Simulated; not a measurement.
```sh
dft run in.yaml --threads 2 --pin off --events-out ev --progress --plain --max-ram 32768MiB --backend cpu
```

```yaml
crystal:
  periodic: [false, false, false]
  atoms:
    - {symbol: C, position_ang: [-0.490130, 0.611037, -0.561229]}
    - {symbol: C, position_ang: [0.645145, -0.367693, -0.265242]}
    - {symbol: Al, position_ang: [0.594608, -1.165427, 1.544231]}
    - {symbol: H, position_ang: [-1.469099, 0.130647, -0.483488]}
    - {symbol: H, position_ang: [-0.415677, 1.032456, -1.569351]}
    - {symbol: H, position_ang: [-0.494883, 1.449087, 0.140685]}
    - {symbol: H, position_ang: [0.657384, -1.186172, -0.995897]}
    - {symbol: H, position_ang: [1.621465, 0.121050, -0.380966]}
    - {symbol: H, position_ang: [-0.560214, -0.671285, 2.554160]}
basis:
  gaussian: {orbitals: def2-TZVPP}
magnetization: {spin_polarized: true, initial_magnetization: 1}
hamiltonian: {xc: {name: LC-wPBE}}
output: {orbitals: {seedname: orbitals}}
```

The computed geometry is a stationary point of PBE0-D4/def2-TZVP, a saddle point of order 1.

Work out the structure from the coordinates.

Formula C2H6Al. Its SMILES string is `C[CH2][AlH]`. It is an open-shell species. Coordination: 2 C tetrahedral; 1 Al bent.

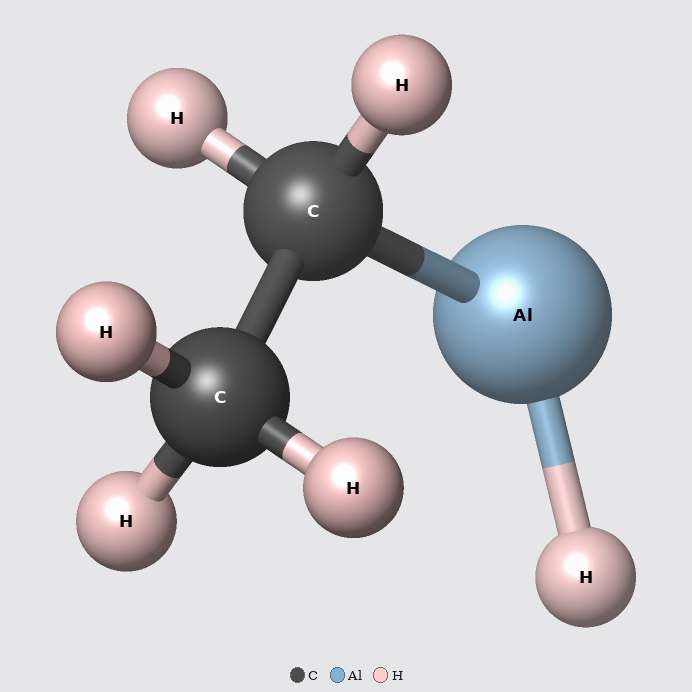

Timing: the LC-wPBE/def2-TZVPP single point behind this (9 atoms in its input) took 3.5 s of wall time on 2 threads of AMD EPYC 7R13. The host was shared, and the program was a development build.
